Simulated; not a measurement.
## Run report: YN, single-point calculation

The run: single-point calculation of YN (F-43m, 2 atoms in the cell). Method and program: DFT, r2SCAN, plane waves, norm-conserving potentials, spin-orbit coupling.

The structure was built on a prototype by a generator; it need not be a known phase.

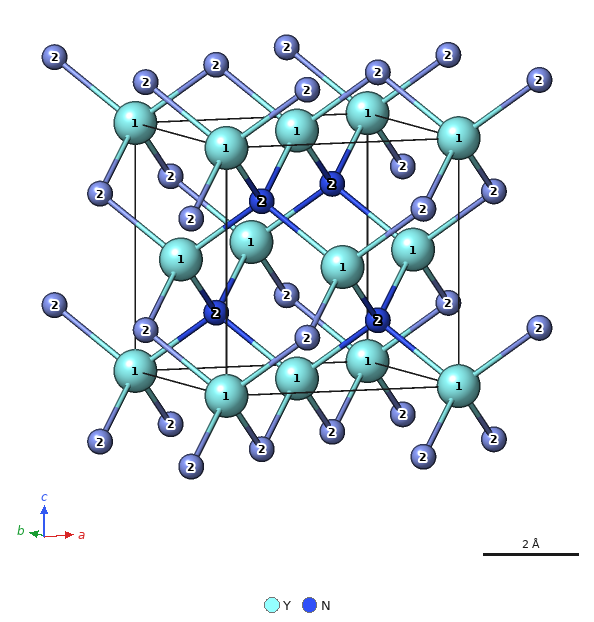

The structure (ball-and-stick view of the cell 4 times as large as that of the calculation, set on its symmetry axes, seen slightly off an axis; neighbours outside the cell are drawn fainter; atoms are numbered from 1 in the order of the input). An atom can appear more than once, as a periodic image. Near neighbours in the periodic cell (some may lie outside the picture): Y has 4 N at 2.28 Å; N has 4 Y at 2.28 Å.

The input:
```yaml
crystal:
  lattice:
    - [0.0, 2.6336947894, 2.6336947894]
    - [2.6336947894, 0.0, 2.6336947894]
    - [2.6336947894, 2.6336947894, 0.0]
  atoms:
    - { symbol: "Y", position: [0.0, 0.0, 0.0] }
    - { symbol: "N", position: [0.25, 0.25, 0.25] }
basis:
  ecutwfc: 500
  ecutrho_ratio: 4
kpoints:
  mp_grid: { grid: [8, 8, 8] }
hamiltonian:
  xc: r2scan
  pseudopotentials: { kind: nc }
scf:
  occupations: { method: gaussian, width: 0.05 }
  max_iter: 80
output:
  forces: true
  stress: true
magnetization:
  spin_polarized: true
  spin_orbit: true
```

Run on 2 threads of Intel Xeon (Granite Rapids), 32 GiB of memory available, shared host.

Launch command:
```bash
dft run input.yaml --threads 2 --pin off --max-ram 2662MiB --backend cpu --events-out ev --progress --plain --runs-dir out
```

What the program printed:
```
Error: 2 input errors — fix all and re-run
  1. inconsistent input (magnetization.spin_orbit, magnetization.noncollinear): true requires noncollinear: true — spin–orbit coupling acts on 2-spinor wavefunctions; set both flags
  2. inconsistent input (magnetization.spin_orbit, hamiltonian.pseudopotentials.kind): true requires a fully-relativistic hamiltonian.pseudopotentials.kind (nc_fr or paw_fr), or kind: all_electron without datasets and paw, which then solves Dirac's equation on LAPW. paw_fr resolves this project's PAW files (source: dft) by j as it reads them
```

Outcome:

```json
{"quantity": "outcome", "value": "refused by the program"}
{"quantity": "space group (tolerance 0.01 Å)", "value": "F-43m (216)"}
```

What went wrong:

The input was spoiled on purpose: spin-orbit coupling on scalar files (`magnetization` and `hamiltonian.pseudopotentials`). The program refused the input: “2 input errors — fix all and re-run 1. inconsistent input (magnetization.spin_orbit, magnetization.noncollinear): true requires noncollinear: true — spin–orbit coupling acts on 2-spinor wavefunctions; set both flags 2 …”

Time and hardware: the run behind this (2 atoms in its input) lasted 0.02 s of wall time on 2 threads of Intel Xeon 6975P-C (Granite Rapids). The machine was shared, and the program was a development build.
